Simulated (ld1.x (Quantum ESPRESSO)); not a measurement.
**A TM potential for Sm, from input to tests**

Task: generate the file, and judge it by its errors in other configurations, its logarithmic derivatives, its ghosts and its cutoff.

The numbers are computed with ld1.x (Quantum ESPRESSO) 7.5 (PBEsol, scalar-relativistic, spin-unpolarised reference atom).

## 1. Settings

Typed settings, in words:

| Quantity | Value |
| --- | --- |
| element | samarium (Sm, Z = 62) |
| type | norm-conserving Troullier–Martins (Kleinman–Bylander form) |
| frozen core | [Xe] |
| valence charge | 8 |
| reference configuration | 4f5 5d1 6s2 6p0 |
| partial waves | 6s (bound): rc 2.95 bohr; 6p (bound, empty): rc 3.80 bohr; 4f (bound): rc 1.60 bohr; 5d (bound): rc 2.50 bohr |
| local potential | the d channel |
| core correction | a·sin(br)/r model core, default radius (core density twice the valence density) |

The nodes and maxima of the atom's own shells, from an earlier all-electron run, set the scale for the radii.

All-electron outer shells of the reference configuration (PBEsol, scalar-relativistic, ld1.x):

| shell | level (eV) | outermost node (bohr) | outermost maximum (bohr) |
| --- | --- | --- | --- |
| 5s | -46.74 | 0.68 | 1.25 |
| 5p | -26.00 | 0.73 | 1.42 |
| 4f | -8.00 | – | 0.61 |
| 6s | -4.02 | 1.67 | 3.48 |
| 5d | -2.76 | 0.83 | 2.01 |
| 6p | -1.32 | 1.99 | 4.64 |

## 2. Generation

The input, Sm.in:

```
 &input
   title='Sm', zed=62., rel=1, dft='PBESOL', iswitch=3,
   config='[Xe] 4f5 5d1 6s2 6p0',
   nld=4, rlderiv=4.10, eminld=-3.0, emaxld=5.0, deld=0.02
 /
 &inputp
   pseudotype=2, tm=.true., lloc=2,
   nlcc=.true.,
   file_pseudopw='Sm.UPF', file_wfcaegen='ae.wfc', file_wfcncgen='nc.wfc', file_beta='beta', file_chi='chi'
 /
4
6S  1  0   2.00   0.00  2.95  2.95  0.0
6P  2  1   0.00   0.00  3.80  3.80  0.0
4F  4  3   5.00   0.00  1.60  1.60  0.0
5D  3  2   1.00   0.00  2.50  2.50  0.0
 &test
   configts(1)='4f5 5d1 6s2 6p0'
 /
```

Command:

```bash
$ ld1.x < Sm.in > Sm.out
```

Output in Sm.out (without the banner and most projector matrices):

```text
     Program LD1 v.7.5
     --------------------------- All-electron run ----------------------------

     Sm
     scalar relativistic calculation

     atomic number is 62.00
     dft =PBESOL   lsd =0 sic =0 latt =0  beta=0.20 tr2=1.0E-14
     Exchange-correlation= PBESOL
                           (   1   4  10   8   0   0   0)
     mesh =1259 r(mesh) =  99.27220 a.u. xmin = -7.00 dx = 0.01250
     1 Ry =  13.60569312 eV, c = 137.03599908

     n l     nl                  e(Ry)          e(Ha)          e(eV)
     1 0     1S 1( 2.00)     -3429.9126     -1714.9563    -46666.3387
     2 0     2S 1( 2.00)      -560.9194      -280.4597     -7631.6973
     2 1     2P 1( 6.00)      -500.4552      -250.2276     -6809.0402
     3 0     3S 1( 2.00)      -123.3242       -61.6621     -1677.9112
     3 1     3P 1( 6.00)      -104.4265       -52.2132     -1420.7947
     4 0     4S 1( 2.00)       -24.8981       -12.4491      -338.7562
     4 1     4P 1( 6.00)       -18.6764        -9.3382      -254.1057
     3 2     3D 1(10.00)       -78.8306       -39.4153     -1072.5451
     5 0     5S 1( 2.00)        -3.4353        -1.7177       -46.7401
     5 1     5P 1( 6.00)        -1.9112        -0.9556       -26.0037
     4 2     4D 1(10.00)        -9.9470        -4.9735      -135.3354
     4 3     4F 1( 5.00)        -0.5878        -0.2939        -7.9979
     5 2     5D 1( 1.00)        -0.2029        -0.1015        -2.7610
     6 0     6S 1( 2.00)        -0.2954        -0.1477        -4.0185
     6 1     6P 1( 0.00)        -0.0970        -0.0485        -1.3195

     final scf error:  4.5E-15 reached in  31 iterations

     Etot =  -20846.855381 Ry,  -10423.427690 Ha, -283635.916891 eV

     Ekin =   22284.261928 Ry,   11142.130964 Ha,  303192.829260 eV
     Encl =  -50732.358812 Ry,  -25366.179406 Ha, -690248.905396 eV
     Eh   =    8063.664800 Ry,    4031.832400 Ha,  109711.748715 eV
     Exc  =    -462.423297 Ry,    -231.211648 Ha,   -6291.589471 eV

     normalization and overlap integrals

     s(1S/1S) =  1.000000  <r> =   0.0227  <r2> =    0.0007  r(max) =   0.0144
     s(2S/2S) =  1.000000  <r> =   0.0970  <r2> =    0.0111  r(max) =   0.0819
     s(2P/2P) =  1.000000  <r> =   0.0855  <r2> =    0.0089  r(max) =   0.0662
     s(3S/3S) =  1.000000  <r> =   0.2551  <r2> =    0.0743  r(max) =   0.2341
     s(3P/3P) =  1.000000  <r> =   0.2534  <r2> =    0.0744  r(max) =   0.2283
     s(4S/4S) =  1.000000  <r> =   0.5785  <r2> =    0.3776  r(max) =   0.5408
     s(4P/4P) =  1.000000  <r> =   0.6121  <r2> =    0.4260  r(max) =   0.5615
     s(3D/3D) =  1.000000  <r> =   0.2311  <r2> =    0.0628  r(max) =   0.1869
     s(5S/5S) =  1.000000  <r> =   1.3867  <r2> =    2.1625  r(max) =   1.2497
     s(5P/5P) =  1.000000  <r> =   1.6187  <r2> =    2.9765  r(max) =   1.4160
     s(4D/4D) =  1.000000  <r> =   0.6677  <r2> =    0.5171  r(max) =   0.5830
     s(4F/4F) =  1.000000  <r> =   0.9248  <r2> =    1.1278  r(max) =   0.6052
     s(5D/5D) =  1.000000  <r> =   2.8534  <r2> =    9.9998  r(max) =   2.0095
     s(6S/6S) =  1.000000  <r> =   4.0788  <r2> =   18.8720  r(max) =   3.4829
     s(6P/6P) =  1.000000  <r> =   5.6568  <r2> =   36.8990  r(max) =   4.6430

     ------------------------ End of All-electron run ------------------------

     --------------------- Generating NC pseudopotential ---------------------

      Generating local pot.: lloc=2, matching radius rcloc =   2.5000

      Computing core charge for nlcc:

       r > 2.33 : true rho core
       r < 2.33 : rho core = a sin(br)/r    a=   1.71  b=   1.16

      Integrated core pseudo-charge :   4.37

      Wfc   6S  rcut= 2.924  Using Troullier-Martins method

      Wfc   6P  rcut= 3.754  Using Troullier-Martins method

      Wfc   4F  rcut= 1.605  Using Troullier-Martins method

     ------------------- End of pseudopotential generation -------------------

     [... the all-electron block is printed once more ...]


     Computing logarithmic derivative in   4.12322
     Computing logarithmic derivative in   4.12322
     Computing the partial wave expansion
     R is outside the sphere for l=    0 j= 0.00
     R is outside the sphere for l=    1 j= 0.00
       no projector for channel:   2
     R is outside the sphere for l=    3 j= 0.00

     ---------------------- Testing the pseudopotential ----------------------

     Sm
     scalar relativistic calculation

     atomic number is 62.00   valence charge is  8.00
     dft =PBESOL   lsd =0 sic =0 latt =0  beta=0.20 tr2=1.0E-14
     mesh =1259 r(mesh) =  99.27220 xmin = -7.00 dx = 0.01250

     n l     nl             e AE (Ry)        e PS (Ry)    De AE-PS (Ry)
     4 3     4F   1( 5.00)       -0.58784       -0.58784        0.00000
     3 2     5D   1( 1.00)       -0.20293       -0.20293       -0.00000
     1 0     6S   1( 2.00)       -0.29536       -0.29536        0.00000
     2 1     6P   1( 0.00)       -0.09698       -0.09698       -0.00000

     eps = 1.9E-15  iter =  6

     Etot =  -20846.855381 Ry,  -10423.427690 Ha, -283635.916891 eV
     Etotps =   -40.184452 Ry,     -20.092226 Ha,    -546.737321 eV

     Ekin =     116.732783 Ry,      58.366392 Ha,    1588.230423 eV
     Encl =     -92.070212 Ry,     -46.035106 Ha,   -1252.679050 eV
     Ehrt =      35.140336 Ry,      17.570168 Ha,     478.108627 eV
     Ecxc =     -12.003422 Ry,      -6.001711 Ha,    -163.314873 eV
     (Ecc =      -2.998011 Ry,      -1.499006 Ha,     -40.790023 eV)
     Epseu=     -87.983937 Ry,     -43.991969 Ha,   -1197.082448 eV

     ---------------------- End of pseudopotential test ----------------------
```

Wall time 2.1 s (1 thread of Neoverse-V1, shared host). (Generation and the later configuration tests together.)

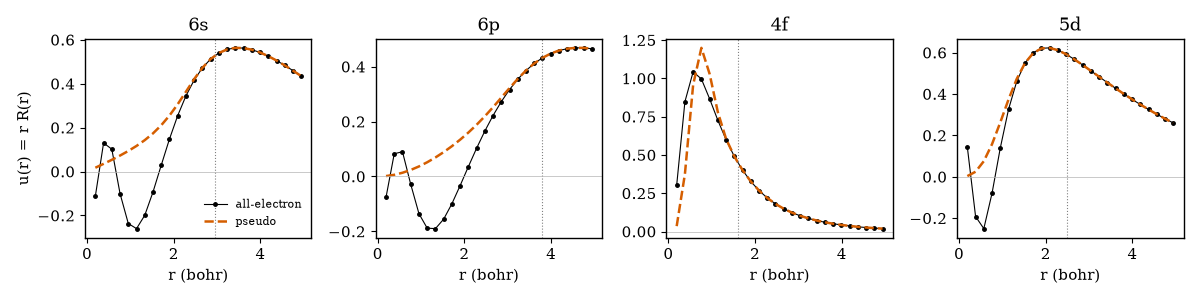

All-electron and pseudo partial waves (6s, 6p, 4f, 5d), with the matching radii dotted. The curves join 26 sampled radii, too few to resolve the innermost nodes.

## 3. Testing the new file in other configurations

The input, Sm.test.in:

```
 &input
   title='Sm', zed=62., rel=1, dft='PBESOL', iswitch=2,
   config='[Xe] 4f5 5d1 6s2 6p0'
 /
 &test
   file_pseudo='Sm.UPF', nconf=8,
   configts(1)='4f5 5d1 6s2 6p0',
   configts(2)='4f6 5d0 6s2 6p0',
   configts(3)='4f6 5d0 6s1 6p0',
   configts(4)='4f6 5d0 6s0 6p0',
   configts(5)='4f6 5d1 6s0 6p0',
   configts(6)='4f4 5d0 6s0 6p0',
   configts(7)='4f7 5d0 6s0 6p0',
   configts(8)='4f5 5d0 6s2 6p0'
 /
```

Command:

```bash
$ ld1.x < Sm.test.in > Sm.test.out
```

Sm.test.out, the pseudopotential blocks, each with the warnings that came before it:

```text
     ---------------------- Testing the pseudopotential ----------------------

     Sm
     scalar relativistic calculation

     atomic number is 62.00   valence charge is  8.00
     dft =PBESOL   lsd =0 sic =0 latt =0  beta=0.20 tr2=1.0E-14
     mesh =1259 r(mesh) =  99.27220 xmin = -7.00 dx = 0.01250

     n l     nl             e AE (Ry)        e PS (Ry)    De AE-PS (Ry)
     4 3     4F   1( 5.00)       -0.58784       -0.58784        0.00000
     3 2     5D   1( 1.00)       -0.20293       -0.20293       -0.00000
     1 0     6S   1( 2.00)       -0.29536       -0.29536       -0.00000
     2 1     6P   1( 0.00)       -0.09698       -0.09698       -0.00000

     eps = 6.6E-15  iter =  8

     Etot =  -20846.855381 Ry,  -10423.427690 Ha, -283635.916892 eV
     Etotps =   -40.184451 Ry,     -20.092226 Ha,    -546.737310 eV

     Ekin =     116.732786 Ry,      58.366393 Ha,    1588.230465 eV
     Encl =     -92.070212 Ry,     -46.035106 Ha,   -1252.679051 eV
     Ehrt =      35.140336 Ry,      17.570168 Ha,     478.108627 eV
     Ecxc =     -12.003422 Ry,      -6.001711 Ha,    -163.314873 eV
     (Ecc =      -2.998011 Ry,      -1.499006 Ha,     -40.790023 eV)
     Epseu=     -87.983939 Ry,     -43.991970 Ha,   -1197.082478 eV

     ---------------------- End of pseudopotential test ----------------------

     Warning: n=2, l=1 expected 0 nodes, found 1
     ---------------------- Testing the pseudopotential ----------------------

     Sm
     [...]
     n l     nl             e AE (Ry)        e PS (Ry)    De AE-PS (Ry)
     4 3     4F   1( 6.00)       -0.18435       -0.08980       -0.09456  !
     3 2     5D   1( 0.00)       -0.12488       -0.11013       -0.01475  !
     1 0     6S   1( 2.00)       -0.26463       -0.26589        0.00126
     2 1     6P   1( 0.00)       -0.08758       -0.08758        0.00000

     eps = 6.7E-15  iter = 18

     Etot =  -20847.073605 Ry,  -10423.536802 Ha, -283638.885978 eV
     Etotps =   -40.354010 Ry,     -20.177005 Ha,    -549.044273 eV
     dEtot_ae =      -0.218224 Ry
     dEtot_ps =      -0.169559 Ry,   Delta E=      -0.048665 Ry

     [...]
     ---------------------- End of pseudopotential test ----------------------

     ---------------------- Testing the pseudopotential ----------------------

     Sm
     [...]
     n l     nl             e AE (Ry)        e PS (Ry)    De AE-PS (Ry)
     4 3     4F   1( 6.00)       -0.63325       -0.53108       -0.10217  !
     3 2     5D   1( 0.00)       -0.53032       -0.50998       -0.02034  !
     1 0     6S   1( 1.00)       -0.61850       -0.62034        0.00184
     2 1     6P   1( 0.00)       -0.38770       -0.38770        0.00000

     eps = 7.4E-15  iter = 14

     Etot =  -20846.635297 Ry,  -10423.317649 Ha, -283632.922500 eV
     Etotps =   -39.914238 Ry,     -19.957119 Ha,    -543.060867 eV
     dEtot_ae =       0.220084 Ry
     dEtot_ps =       0.270214 Ry,   Delta E=      -0.050130 Ry

     [...]
     ---------------------- End of pseudopotential test ----------------------

     Warning: n=4, l=3 expected 0 nodes, found 1
     ---------------------- Testing the pseudopotential ----------------------

     Sm
     [...]
     n l     nl             e AE (Ry)        e PS (Ry)    De AE-PS (Ry)
     4 3     4F   1( 6.00)       -1.15663       -1.05588       -0.10076  !
     3 2     5D   1( 0.00)       -0.99661       -0.97727       -0.01934  !
     1 0     6S   1( 0.00)       -1.00026       -1.00781        0.00754  !
     2 1     6P   1( 0.00)       -0.70976       -0.70976        0.00000

     eps = 3.2E-16  iter =  9

     Etot =  -20845.827766 Ry,  -10422.913883 Ha, -283621.935472 eV
     Etotps =   -39.102817 Ry,     -19.551409 Ha,    -532.020934 eV
     dEtot_ae =       1.027615 Ry
     dEtot_ps =       1.081634 Ry,   Delta E=      -0.054018 Ry

     [...]
     ---------------------- End of pseudopotential test ----------------------

     ---------------------- Testing the pseudopotential ----------------------

     Sm
     [...]
     n l     nl             e AE (Ry)        e PS (Ry)    De AE-PS (Ry)
     4 3     4F   1( 6.00)       -0.50220       -0.40331       -0.09888  !
     3 2     5D   1( 1.00)       -0.43978       -0.42835       -0.01143  !
     1 0     6S   1( 0.00)       -0.55188       -0.56011        0.00823  !
     2 1     6P   1( 0.00)       -0.33736       -0.33736        0.00000

     eps = 1.4E-15  iter = 11

     Etot =  -20846.534809 Ry,  -10423.267404 Ha, -283631.555288 eV
     Etotps =   -39.792531 Ry,     -19.896265 Ha,    -541.404962 eV
     dEtot_ae =       0.320572 Ry
     dEtot_ps =       0.391920 Ry,   Delta E=      -0.071348 Ry

     [...]
     ---------------------- End of pseudopotential test ----------------------

     Warning: n=1, l=0 expected 0 nodes, found 1
     ---------------------- Testing the pseudopotential ----------------------

     Sm
     [...]
     n l     nl             e AE (Ry)        e PS (Ry)    De AE-PS (Ry)
     4 3     4F   1( 4.00)       -3.81597       -4.10584        0.28987  !
     3 2     5D   1( 0.00)       -2.70422       -2.83464        0.13042  !
     1 0     6S   1( 0.00)       -2.27621       -2.27621        0.00000
     2 1     6P   1( 0.00)       -1.82327       -1.82327        0.00000

     eps = 1.0E-15  iter =  7

     Etot =  -20840.982741 Ry,  -10420.491370 Ha, -283556.015553 eV
     Etotps =   -34.113968 Ry,     -17.056984 Ha,    -464.144178 eV
     dEtot_ae =       5.872640 Ry
     dEtot_ps =       6.070483 Ry,   Delta E=      -0.197843 Ry

     [...]
     ---------------------- End of pseudopotential test ----------------------

     BEWARE! Errors in PS-KS equations
     Warning: n=3, l=2 expected 0 nodes, found 1
     ---------------------- Testing the pseudopotential ----------------------

     Sm
     [...]
     n l     nl             e AE (Ry)        e PS (Ry)    De AE-PS (Ry)
     4 3     4F   1( 7.00)       -0.23899       -0.07357       -0.16541  !
     3 2     5D   1( 0.00)       -0.37440       -0.37440        0.00000
     1 0     6S   1( 0.00)       -0.51385       -0.51385        0.00000
     2 1     6P   1( 0.00)       -0.31435       -0.31435        0.00000

     eps = 1.1E-24  iter =  4

     Etot =  -20846.489535 Ry,  -10423.244767 Ha, -283630.939302 eV
     Etotps =    -3.513029 Ry,      -1.756515 Ha,     -47.797198 eV
     dEtot_ae =       0.365846 Ry
     dEtot_ps =      36.671422 Ry,   Delta E=     -36.305576 Ry

     [...]
     ---------------------- End of pseudopotential test ----------------------

     ---------------------- Testing the pseudopotential ----------------------

     Sm
     [...]
     n l     nl             e AE (Ry)        e PS (Ry)    De AE-PS (Ry)
     4 3     4F   1( 5.00)       -1.21578       -1.26273        0.04695  !
     3 2     5D   1( 0.00)       -0.73775       -0.75112        0.01336  !
     1 0     6S   1( 2.00)       -0.73409       -0.73646        0.00237
     2 1     6P   1( 0.00)       -0.46342       -0.46342        0.00000

     eps = 7.7E-16  iter = 10

     Etot =  -20846.396084 Ry,  -10423.198042 Ha, -283629.667842 eV
     Etotps =   -39.719774 Ry,     -19.859887 Ha,    -540.415052 eV
     dEtot_ae =       0.459297 Ry
     dEtot_ps =       0.464677 Ry,   Delta E=      -0.005381 Ry

     [...]
     ---------------------- End of pseudopotential test ----------------------
```

1 test gave no usable energy difference (4f7 5d0 6s0 6p0).

The tests as a table, with energies relative to 4f5 5d1 6s2 6p0. A star marks tests that logged a warning.

| valence configuration | charge | ΔE all-electron (eV) | error AE − PS (meV) |
| --- | --- | --- | --- |
| 4f6 5d0 6s2 6p0 * | 0 | -2.969 | -662 |
| 4f6 5d0 6s1 6p0 | +1 | 2.994 | -682 |
| 4f6 5d0 6s0 6p0 * | +2 | 13.981 | -735 |
| 4f6 5d1 6s0 6p0 | +1 | 4.362 | -971 |
| 4f4 5d0 6s0 6p0 * | +4 | 79.901 | -2692 |
| 4f5 5d0 6s2 6p0 | +1 | 6.249 | -73 |

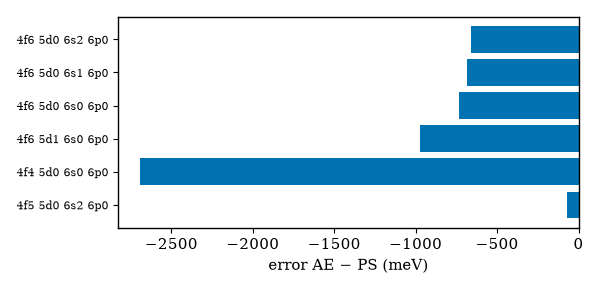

Error of the potential in each test configuration.

## 4. Does it scatter like the atom?

Taken from the files of the generation run. The phase is arctan(r·u′/u) with u = r·R, unwrapped, with energies in Ry. A pole is an energy at which the radial function vanishes at the test radius. The pseudo phase is shifted by a multiple of π to meet the all-electron one at the reference energy. Levels narrower than the energy grid can be missing from the poles. The last column is the largest difference on the grid between −1 and +1 Ry.

| channel | radius (bohr) | reference (Ry) | poles AE | poles PS | window around the reference with phases within 0.05 rad (Ry) | largest difference near zero (rad) |
| --- | --- | --- | --- | --- | --- | --- |
| s | 4.12 | -0.30 | 0.41, 3.97 | -1.81, 0.40, 2.94 | -1.8 to 1.2 | 0.012 |
| p | 4.12 | -0.10 | -1.90, 1.09, 4.87 | -0.23, 1.14, 4.24 | -0.2 to 2.2 | 3.128 |
| d | 4.12 | -0.20 | -0.02, 2.42 | -0.02, 2.39 | below 3.7 | 0.013 |
| f | 4.12 | -0.59 | -0.59, 1.67, 4.49 | -0.59, 1.75, 4.99 | below 0.6 | 0.074 |

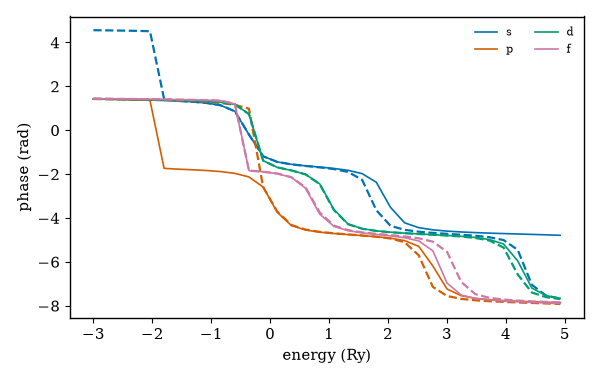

All-electron (solid) and pseudo (dashed) phases against energy.

## 5. Plane-wave convergence, by spherical Bessel functions

A separate test, outside the generator: the pseudo-atom's Hamiltonian at the reference potential is diagonalised in spherical Bessel functions j_l(qr) that vanish at 20 bohr, with q² up to the cutoff.

All-electron valence levels (Ry): 6s -0.2954, 6p -0.0970, 4f -0.5878, 5d -0.2029. The lowest levels of each channel (Ry) by cutoff; the last column sums, over occupied levels, occupation times the distance from the level at 400 Ry. A positive value at high cutoff is not a bound level.

```tsv
cutoff (Ry)	s #1	s #2	p #1	p #2	f #1	d #1	Σ f·Δε (mRy)
8	-1.6666	-0.2944	-0.0969	-0.0383	0.0962	-0.1604	3464.8
21	-1.8112	-0.2953	-0.2402	-0.0969	0.0962	-0.2029	3420.4
45	-1.8114	-0.2954	-0.2406	-0.0969	0.0962	-0.2029	3420.2
90	-1.8115	-0.2954	-0.2406	-0.0969	-0.1912	-0.2029	1983.4
160	-1.8115	-0.2954	-0.2406	-0.0969	-0.5872	-0.2029	3.0
230	-1.8115	-0.2954	-0.2406	-0.0969	-0.5877	-0.2029	0.7
300	-1.8115	-0.2954	-0.2406	-0.0969	-0.5878	-0.2029	0.1
400	-1.8115	-0.2954	-0.2406	-0.0969	-0.5878	-0.2029	0.0
```

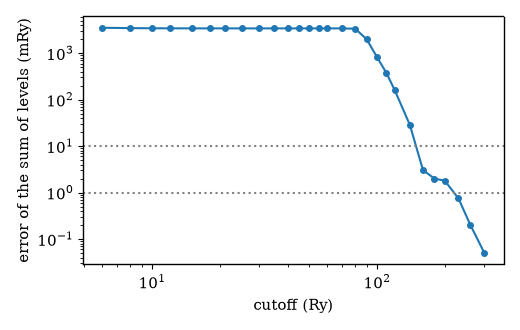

Occupation-weighted error of the valence levels against the cutoff; the dotted lines mark 10 and 1 mRy.

The sum stays within 10 mRy from 160 Ry and within 1 mRy from 230 Ry. The sum leaves out empty levels, which can need more. Ghost test: ghost states, bound below the all-electron valence or empty levels of the same l: s at -24.6 eV, p at -3.3 eV.

## 6. Outcome

```
                                                quantity                                                                             value
               cutoffs for 10 and 1 mRy, occupied levels                                                                 160 Ry and 230 Ry
                                            bound ghosts                                                     s at -24.65 eV, p at -3.27 eV
                            largest test error (AE − PS)  -2692 meV, for 4f4 5d0 6s0 6p0 (one of 4 tests with a warning) (1 test unsolved)
largest phase difference near zero energy, channels read                                                                         3.128 rad
```

What this shows: It has a bound ghost (s, p), a state that the atom doesn't have, and that rules the file out. By total energies transferability is poor: the largest error is 2692 meV on 79.9 eV, for 4f4 5d0 6s0 6p0. That test lies far up in energy; among those under 40 eV, nearer to bonding, the largest error is 971 meV. Of the tests 1 gave no usable energy difference, which is a warning in itself. It counts as very hard, with 160 Ry needed at the looser tolerance. The slowest occupied level is 4f: taken alone it needs 160 Ry to come within 1 mRy, against 18 Ry for 5d. Of the channels read, p scatters worst near zero energy, by up to 3.13 rad. A step near π is an extra or missing state, not a misfit of shape. The pseudo curves have poles with no partner nearby in the atom's: s at -1.81 Ry, p at -0.23 Ry. These are tests on the free atom; a crystal test is still owed.
